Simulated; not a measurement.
A series of calculations on CH₄BBrF₂

**1. Relaxation**

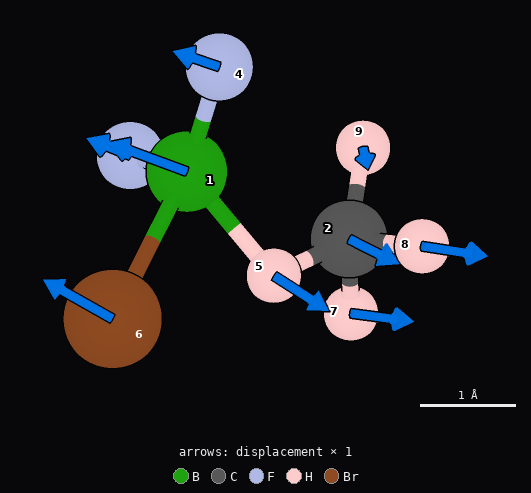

A relaxation of CH$_{4}$BBrF$_{2}$ (started from a transition state, displaced along its imaginary mode). The starting structure is drawn; blue arrows show the displacements, at their true length. The two geometries are superimposed by the best rigid fit.

The picture is a ball-and-stick view, seen at a tilt.

Level of theory: RKS PBE0-D4/def2-TZVP. (force threshold 0.005 eV/Å; at most 200 steps)

Describe the change and its energy.

After 15 accepted moves (16 points after the start) the energy has fallen by 139.5 kJ/mol. The largest force component goes from 2.8 to 0.0047 eV/Å. The line search rejected the trial step at point 6 of the run, counted from 0. The atom that moves furthest after the best rigid fit is the B atom (0.95 Å). By element the largest moves are B 0.95 Å, Br 0.89 Å, H 0.80 Å, C 0.63 Å, F 0.56 Å. Among the contacts that change: B–C 1.915 → 3.496 Å, B–H 1.430 → 2.996 Å, Br–H 2.052 → 3.346 Å, B–Br 2.083 → 1.903 Å. Bonds break, among them: B–H (1.43 → 3.00 Å). Among the angles between lasting bonds that change: H–C–H 132.8° → 110.3°, H–C–H 96.6° → 109.1°, H–C–H 97.7° → 109.2°. The run took 32 s on 8 threads of AMD EPYC 7R43 64-Core (shared host).

**2. Relaxation**

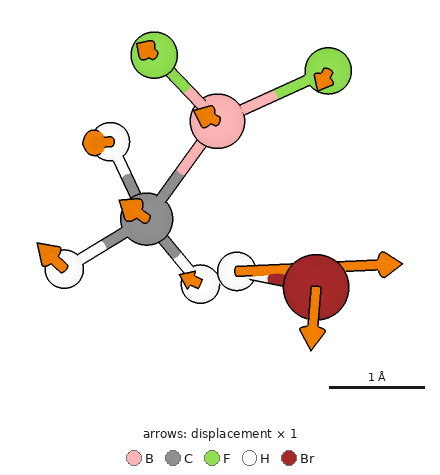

A relaxation of CH$_{4}$BBrF$_{2}$ (started from a transition state, displaced along its imaginary mode). The starting structure is drawn; orange arrows show the displacements, at their true length. The two geometries are superimposed by the best rigid fit.

The picture is a ball-and-stick view, seen from a free direction.

Method: RKS PBE0-D4/def2-TZVP.

Input
```yaml
crystal:
  periodic: [false, false, false]
  atoms:
    - {symbol: B, position_ang: [-0.646137, 0.271323, -0.366668]}
    - {symbol: C, position_ang: [0.872665, 0.055902, -0.236238]}
    - {symbol: F, position_ang: [-1.373547, -0.518451, -1.183957]}
    - {symbol: F, position_ang: [-1.194551, 1.459217, -0.036057]}
    - {symbol: H, position_ang: [-0.169120, -0.555282, 0.989542]}
    - {symbol: Br, position_ang: [-1.244826, -0.949198, 1.833248]}
    - {symbol: H, position_ang: [1.284954, -0.952259, -0.370695]}
    - {symbol: H, position_ang: [1.435674, 0.578273, 0.549052]}
    - {symbol: H, position_ang: [1.034787, 0.610376, -1.178226]}
basis:
  gaussian: {orbitals: def2-TZVP}
hamiltonian: {xc: pbe0, dispersion: d4}
relax: {f_tol: 0.005, max_steps: 200}
```

Run as
```bash
dft run in.yaml --threads 8 --pin off --events-out ev --progress --plain --max-ram 19148MiB
```

Question: Which element moves most?

Answer: Hydrogen: up to 2.00 Å, against 0.73 Å for bromine.

Question: What did the optimiser do to the structure, and how much energy did it gain?

Answer: The largest move after the best rigid fit is that of H5, 2.00 Å. By element the largest moves are H 2.00 Å, Br 0.73 Å, C 0.45 Å, B 0.34 Å, F 0.30 Å. Some distances before and after: B1–H5 1.658 → 3.176 Å, B1–Br6 2.586 → 3.492 Å, B1–F3 1.349 → 1.322 Å, B1–F4 1.350 → 1.329 Å. Among the angles between lasting bonds that change: B1–C2–H9 90.1° → 108.9°, B1–C2–H8 120.0° → 112.1°, B1–C2–H7 119.3° → 111.6°. Over 72 accepted moves (85 points after the start) the energy falls by 0.948 eV. Largest force component: 2 eV/Å at the start, 0.0044 eV/Å at the end. The line search rejected the trial steps at points 16, 21, 40, 41, 43, 52, 53, 58 and more of the run, counted from 0. The forces were under the threshold at step 22 (counted from 0), but the run went on from there.

**3. Reaction**

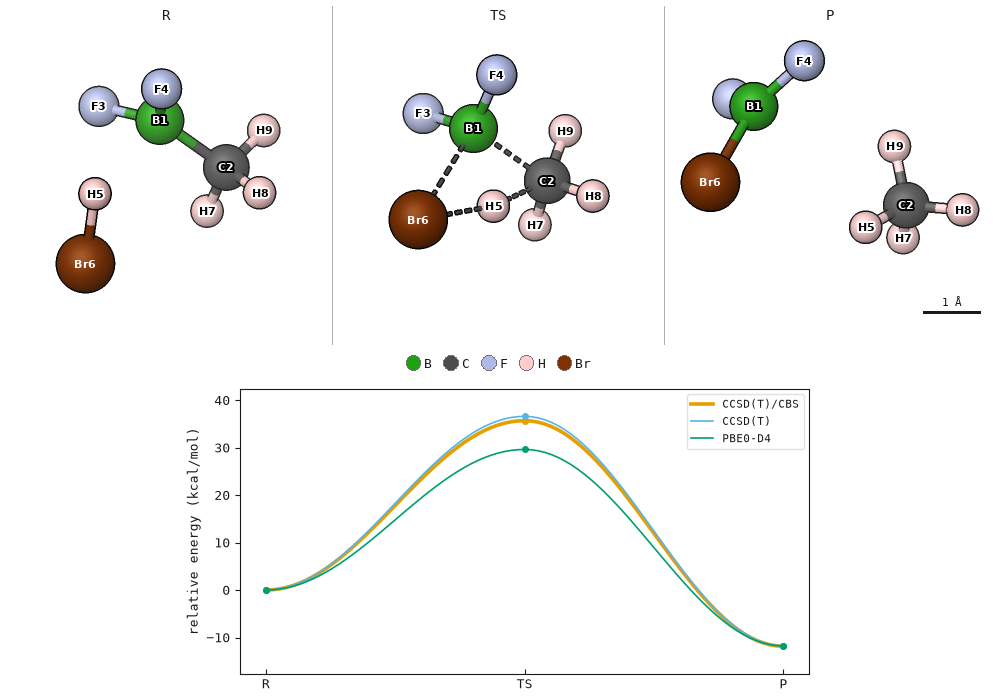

A reaction step of CH4BBrF2, with its energy diagram. Style: ball-and-stick. Shown from a free direction. Dashed sticks mark bonds that form or break.

Stationary points at PBE0-D4/def2-TZVP, single-point energies with CCSD(T)/CBS, CCSD(T), PBE0-D4 (def2-TZVPP where no basis is named). The energies are electronic, without zero-point or thermal terms, and both ends are the relaxed geometries reached downhill from the saddle, with any fragments still in contact. CCSD(T)/CBS stands for a frozen-core estimate: MP2 correlation extrapolated from def2-TZVPP and def2-QZVPP, CCSD(T) minus MP2 from the smaller set.

**Describe the step and its energetics.**

Counted by bonded pieces, R holds CH₃BF₂ + HBr and P holds BBrF₂ + CH₄. From R over the saddle to P, bonds form: B1–Br6 (3.49 → 2.33 → 1.90 Å), C2–H5 (4.00 → 1.39 → 1.09 Å). Bonds break: B1–C2 (1.55 → 1.72 → 3.50 Å), H5–Br6 (1.42 → 1.74 → 3.35 Å). The saddle has one imaginary mode, 944i cm⁻¹. The end P keeps a soft imaginary mode of 61i cm⁻¹, so it isn't quite a minimum. With CCSD(T)/CBS the barrier is 35.7 kcal/mol from R and 47.6 kcal/mol from P, and P lies 11.9 kcal/mol below R.

```csv
level,barrier from R (kcal/mol),barrier from P (kcal/mol),P less R (kcal/mol)
CCSD(T)/CBS,35.7,47.6,−11.9
CCSD(T),36.6,48.4,−11.8
PBE0-D4,29.6,41.4,−11.8
```

Against CCSD(T)/CBS, CCSD(T) comes closest on the barrier from R (+0.9 kcal/mol) and PBE0-D4 misses most (−6.1 kcal/mol).

Limits of the set-up: the start holds two separate molecules, 2.6 Å apart at their closest, whose relative position is a soft coordinate.
